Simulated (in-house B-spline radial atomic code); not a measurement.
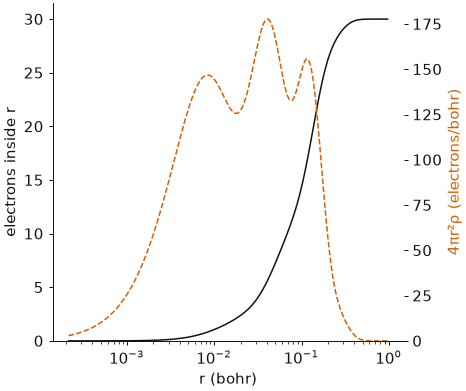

System: the Pu⁶⁴⁺ ion, configuration [Ar] 3d10 4s2. Level of theory: Dirac-Hartree-Fock, average of configuration, Fermi nucleus, basis-set limit. Computed with an in-house B-spline radial code.

The plot shows the number of electrons inside radius r (solid) and the radial density 4πr²ρ (dashed).

> What does the plot show?

The count levels off at 30 electrons. Half of them lie within 0.104 bohr, 90 % within 0.216 bohr and 99 % within 0.370 bohr. The radial density has minima at 0.018 and 0.076 bohr, where the count stands at 2.1 and 11.0; these part the shells that the density resolves.

A run of the calculation behind this took 0.57 s of wall time on one thread (processor not recorded).
